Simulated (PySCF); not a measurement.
# C4H4F3OSe−: runs on many settings

Aim: see how C4H4F3OSe− (`CO[C@@H]([Se-])C(F)=C(F)F`) answers to the choice of functional, basis, grid and SCF options.

The runs use PySCF 2.14.0, with density-fitted response routines of our own; the level of theory stands in each step. All values are computed, except where a source is named. Atoms count from 0, in the outputs and in this text.

## 1. Starting geometry

13 atoms, charge -1, multiplicity 1; geometry from: GFN2-xTB.

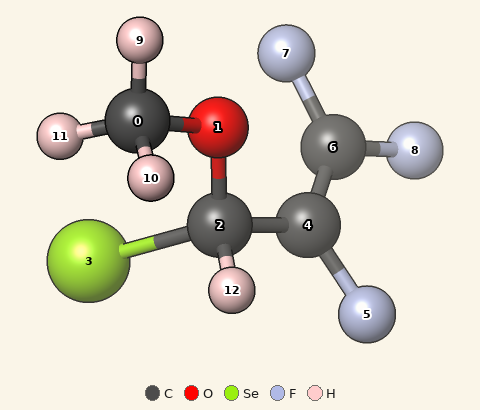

As it starts; carbon dark grey, oxygen red, selenium green, fluorine light blue, hydrogen pink, atoms numbered.

## 2. Indirect couplings: PBE0/def2-SVP

Job settings and geometry (Å):

```
{"job": {"kind": "j", "xc": "PBE0", "basis": "def2-SVP"}, "charge": -1, "multiplicity": 1}
C      2.026171    -0.499757     0.453379
O      0.690764    -0.100000     0.618612
C      0.087902     0.281162    -0.574988
Se     0.004027    -1.133998    -1.959500
C     -1.304293     0.706923    -0.295391
F     -1.723695     1.825298    -0.929197
C     -2.169059     0.093003     0.502294
F     -1.931247    -0.991793     1.223570
F     -3.424041     0.517796     0.731785
H      2.375095    -0.837333     1.427899
H      2.643962     0.337941     0.100128
H      2.093626    -1.316990    -0.271015
H      0.626399     1.118233    -1.045303
```

With the program's defaults for keys left out, this is: PBE0/def2-SVP indirect spin-spin coupling, non-relativistic, gas phase.

Run with:

```bash
$ OMP_NUM_THREADS=1 python probes_run.py task.json out
```

This one command runs all jobs of the session in turn.

Output:

```text
coarse grid: 59024 points
cycle   1  E = -2929.4076001534  dE =  4.212e-01  |g| = 9.289e-01  |ddm| = 4.043e+00
cycle   2  E = -2929.1883898858  dE =  2.192e-01  |g| = 1.400e+00  |ddm| = 2.880e+00
cycle   3  E = -2929.5880751093  dE = -3.997e-01  |g| = 1.310e-01  |ddm| = 1.821e+00
cycle   4  E = -2929.5910306824  dE = -2.956e-03  |g| = 7.657e-02  |ddm| = 2.662e-01
cycle   5  E = -2929.5922290984  dE = -1.198e-03  |g| = 2.150e-02  |ddm| = 1.100e-01
cycle   6  E = -2929.5923269303  dE = -9.783e-05  |g| = 4.664e-03  |ddm| = 3.374e-02
cycle   7  E = -2929.5923310623  dE = -4.132e-06  |g| = 1.440e-03  |ddm| = 7.493e-03
final grid: 125416 points
cycle   8  E = -2929.5923823301  dE =  6.683e-07  |g| = 2.289e-03  |ddm| = 4.773e-03
cycle   9  E = -2929.5923799283  dE =  2.402e-06  |g| = 3.902e-03  |ddm| = 6.600e-03
cycle  10  E = -2929.5923835294  dE = -3.601e-06  |g| = 1.976e-04  |ddm| = 4.280e-03
cycle  11  E = -2929.5923835364  dE = -7.034e-09  |g| = 3.145e-05  |ddm| = 2.055e-04
cycle  12  E = -2929.5923835366  dE = -1.855e-10  |g| = 7.087e-06  |ddm| = 3.901e-05
converged SCF energy = -2929.5923835366

Indirect spin-spin couplings (Hz)
  i      j    bonds     total        FC       PSO       DSO        SD
  0 C    5 F    4      4.564     4.808    -0.109    -0.242     0.106
  0 C    7 F    5      1.740     1.749     0.039    -0.083     0.035
  0 C    8 F    5      1.345     1.440     0.124    -0.259     0.041
  0 C    9 H    1    187.663   186.522     0.235     0.906         -
  0 C   10 H    1    172.286   171.116     0.211     0.959         -
  0 C   11 H    1    187.084   186.039     0.020     1.025         -
  0 C   12 H    3      2.653     2.463     0.011     0.178         -
  1 O    5 F    3      1.463     0.021     1.671     0.075    -0.304
  1 O    7 F    4    -12.554   -12.880     0.479    -0.208     0.055
  1 O    8 F    4     -1.136    -1.424     0.205     0.085    -0.002
  1 O    9 H    2    -13.176   -12.512    -0.651    -0.013         -
  1 O   10 H    2     -3.753    -3.092    -0.699     0.038         -
  1 O   11 H    2     -3.136    -2.410    -0.714    -0.012         -
  1 O   12 H    2     -3.751    -3.291    -0.399    -0.061         -
  2 C    5 F    2     60.860    62.801    -2.539     0.300     0.298
  2 C    7 F    3     -9.546   -10.010     0.470     0.241    -0.248
  2 C    8 F    3      2.211     3.666    -1.565    -0.180     0.291
  2 C    9 H    3     14.124    14.217     0.301    -0.394         -
  2 C   10 H    3      1.066     0.867    -0.068     0.267         -
  2 C   11 H    3      3.177     2.958    -0.134     0.353         -
  2 C   12 H    1    193.067   191.353    -0.152     1.866         -
  4 C    5 F    1   -387.244  -405.745    13.365     1.301     3.835
  4 C    7 F    2    109.819   105.856    -9.057     0.108    12.912
  4 C    8 F    2     57.247    66.387   -19.626     0.044    10.442
  4 C   10 H    4     -0.564    -0.566     0.113    -0.111         -
  4 C   11 H    4     -0.856    -0.823     0.138    -0.172         -
  4 C   12 H    2    -11.275   -11.409    -0.313     0.448         -
  5 F    6 C    2    121.315   112.254    -5.362     0.195    14.229
  5 F    7 F    3    -72.224    33.514  -124.743    -1.353    20.359
  5 F    8 F    3     65.481    18.219    10.453     0.321    36.489
  5 F    9 H    5      1.115     1.356     0.758    -1.032     0.033
  5 F   10 H    5     -0.313    -0.350     0.485    -0.442    -0.006
  5 F   11 H    5     -0.559    -0.277     0.720    -1.054     0.053
  5 F   12 H    3     24.392    23.890    -0.169     1.300    -0.629
  6 C    7 F    1   -435.897  -417.169   -13.599     1.366    -6.495
  6 C    8 F    1   -427.357  -422.364    -3.621     1.324    -2.696
  6 C    9 H    5      0.163     0.189     0.101    -0.127         -
  6 C   12 H    3      6.724     6.707     0.242    -0.224         -
  7 F    8 F    2    252.869   216.169     6.058    -0.323    30.965
  7 F    9 H    6      0.328     0.327    -0.021    -0.007     0.028
  7 F   10 H    6      0.973     1.189     0.646    -0.860    -0.002
  7 F   12 H    4     -1.896    -1.389     1.029    -1.256    -0.280
  8 F    9 H    6     -0.233     0.064     0.469    -0.794     0.029
  8 F   10 H    6     -0.466    -0.172     0.597    -0.916     0.025
  8 F   11 H    6     -0.446    -0.071     0.566    -0.982     0.041
  8 F   12 H    4     11.897    12.214     0.928    -1.183    -0.063
  9 H   10 H    2     -8.932    -8.572     1.887    -2.248         -
  9 H   11 H    2    -10.785   -10.653     1.851    -1.982         -
  9 H   12 H    4     -0.808    -0.506     1.169    -1.472         -
 10 H   11 H    2     -9.451    -9.509     1.700    -1.642         -
 10 H   12 H    4      1.884     0.825    -1.166     2.225         -
 11 H   12 H    4      0.895     0.577     0.191     0.127         -
```

Run time: 30 s. Hardware: 1 thread of AMD EPYC 7R13, shared host; peak memory 0.88 GiB.

The basis is not made for couplings: without tight functions at the nuclei these values are rough.

Beyond four bonds or across contacts, the largest of 1 Hz or more: C0–F7 1.7 Hz, C0–F8 1.3 Hz, F5–H9 1.1 Hz.

A choice of the couplings up to four bonds, sorted by the number of bonds, with means over like pairs; isotopes 13C, 19F, 1H, 17O:

```tsv
pair	bonds	J (Hz)	Fermi contact (Hz)	dihedral (°)
C6–F7	1	-435.9	-417.2	–
C6–F8	1	-427.4	-422.4	–
C4–F5	1	-387.2	-405.7	–
C2–H12	1	193.1	191.4	–
C0–H9	1	182.3	181.2	–
F7–F8	2	252.9	216.2	–
F5–C6	2	121.3	112.3	–
C4–F7	2	109.8	105.9	–
C2–F5	2	60.9	62.8	–
C4–F8	2	57.2	66.4	–
C4–H12	2	-11.3	-11.4	–
H9–H10	2	-9.7	-9.6	–
O1–H9	2	-6.7	-6.0	–
O1–H12	2	-3.8	-3.3	–
F5–F7	3	-72.2	33.5	-178
F5–F8	3	65.5	18.2	-1
F5–H12	3	24.4	23.9	16
C2–F7	3	-9.5	-10.0	2
C6–H12	3	6.7	6.7	-165
C2–H9	3	6.1	6.0	–
C0–H12	3	2.7	2.5	-59
C2–F8	3	2.2	3.7	180
O1–F5	3	1.5	0.0	137
O1–F7	4	-12.6	-12.9	–
F8–H12	4	11.9	12.2	–
C0–F5	4	4.6	4.8	–
F7–H12	4	-1.9	-1.4	–
O1–F8	4	-1.1	-1.4	–
```

Means hide unlike values in this fixed geometry: O1–H9 from -13.2 to -3.1 Hz; C2–H9 from 1.1 to 14.1 Hz. They hold only if the pairs exchange fast.

The spin-dipole term was solved for some atoms only; pairs without it lack that part.

The response was solved for the nuclei of F, H alone, so couplings that need other nuclei can be missing.

Quadrupole couplings from the field gradients of the same density:

```tsv
atom	isotope	eQq/h (MHz)	η
O1	17O	11.1	1.00
```

## 3. Shielding tensors: mPW1PW91/pcSseg-1 in chloroform

Settings changed since step 2:

```diff
@@ -1,2 +1,2 @@
-{"job": {"kind": "j", "xc": "PBE0", "basis": "def2-SVP"}, "charge": -1, "multiplicity": 1}
+{"job": {"kind": "nmr", "xc": "mPW1PW91", "basis": "pcSseg-1", "solvent": "chloroform", "pop": false, "scf": {"conv": 1e-08}, "grid": 4}, "charge": -1, "multiplicity": 1}
 C      2.026171    -0.499757     0.453379
```

With the program's defaults for keys left out, this is: GIAO mPW1PW91/pcSseg-1 NMR shielding, non-relativistic, IEF-PCM chloroform.

Output:

```text
final grid: 322224 points
cycle   1  E = -2930.7810769047  dE =  2.636e-01  |g| = 1.064e+00  |ddm| = 3.454e+00
cycle   2  E = -2930.6482098758  dE =  1.329e-01  |g| = 1.316e+00  |ddm| = 1.799e+00
cycle   3  E = -2930.9375301393  dE = -2.893e-01  |g| = 2.095e-01  |ddm| = 1.075e+00
cycle   4  E = -2930.9438291545  dE = -6.299e-03  |g| = 3.608e-02  |ddm| = 1.624e-01
cycle   5  E = -2930.9440052147  dE = -1.761e-04  |g| = 2.103e-02  |ddm| = 5.183e-02
cycle   6  E = -2930.9440655798  dE = -6.037e-05  |g| = 2.962e-03  |ddm| = 1.508e-02
cycle   7  E = -2930.9440672621  dE = -1.682e-06  |g| = 1.467e-03  |ddm| = 4.580e-03
cycle   8  E = -2930.9440676193  dE = -3.571e-07  |g| = 3.057e-04  |ddm| = 1.698e-03
cycle   9  E = -2930.9440676360  dE = -1.675e-08  |g| = 1.231e-04  |ddm| = 3.631e-04
cycle  10  E = -2930.9440676390  dE = -3.000e-09  |g| = 2.993e-05  |ddm| = 1.528e-04
converged SCF energy = -2930.9440676390

GIAO shielding tensors (ppm)
atom      isotropic    diamagn.    paramagn.     s11        s22        s33       span
  0 C      130.752     243.461    -112.709     99.025    113.347    179.885     80.860
  1 O      296.286     399.194    -102.908    232.617    299.383    356.858    124.241
  2 C      103.737     241.043    -137.306     53.840     99.126    158.244    104.404
  3 Se    1717.382    3002.427   -1285.045   1088.372   1340.236   2723.538   1635.166
  4 C       32.864     252.346    -219.482    -10.956     23.450     86.098     97.054
  5 F      362.855     470.817    -107.962    314.796    383.993    389.777     74.981
  6 C       22.128     249.010    -226.882    -21.817     30.776     57.425     79.243
  7 F      296.605     476.033    -179.427    260.437    293.159    336.219     75.783
  8 F      291.063     470.099    -179.036    264.017    294.105    315.067     51.051
  9 H       28.449      28.875      -0.426     24.064     26.253     35.030     10.965
 10 H       29.287      28.716       0.570     24.972     26.001     36.887     11.916
 11 H       26.600      29.151      -2.551     20.801     27.920     31.080     10.279
 12 H       25.886      30.128      -4.243     19.419     25.244     32.994     13.575
```

Wall time 45 s (1 thread of AMD EPYC 7R13, shared host); peak memory 0.96 GiB.

Shifts follow as δ = σ(reference) − σ, with reference shieldings (ppm) from runs at the same level and on the same kind of geometry: 1H TMS 31.75, 13C TMS 186.7. The references are single molecules in the same continuum. Atoms listed in one row are averaged.

```tsv
atoms	environment	σ (ppm)	δ (ppm)
C6	fully substituted alkene carbon bonded to F	22.1	164.6
C4	fully substituted alkene carbon bonded to F	32.9	153.9
C2	allylic sp3 CH bonded to O and Se	103.7	83.0
C0	methyl carbon bonded to O	130.8	56.0
H12	hydrogen on an allylic sp3 CH bonded to O and Se	25.89	5.86
H9, H10, H11	hydrogen on a methyl carbon bonded to O	28.11	3.64
O1	ether oxygen	296.3	–
Se3	selenium bonded to C	1717	–
F8	vinylic fluorine	291.1	–
F7	vinylic fluorine	296.6	–
F5	vinylic fluorine	362.9	–
```

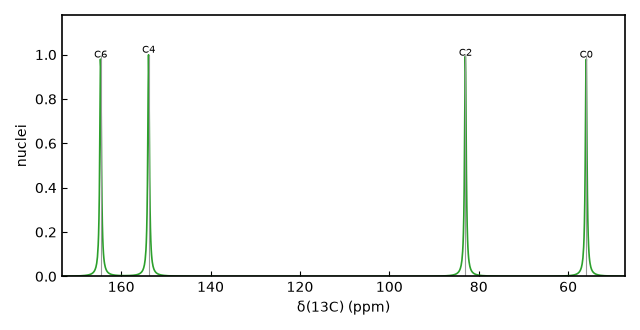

13C lines at the computed shifts, without couplings. Lines are broadened to a width of 0.43 ppm (Lorentzian).

(Continued in part 2 of 2.)
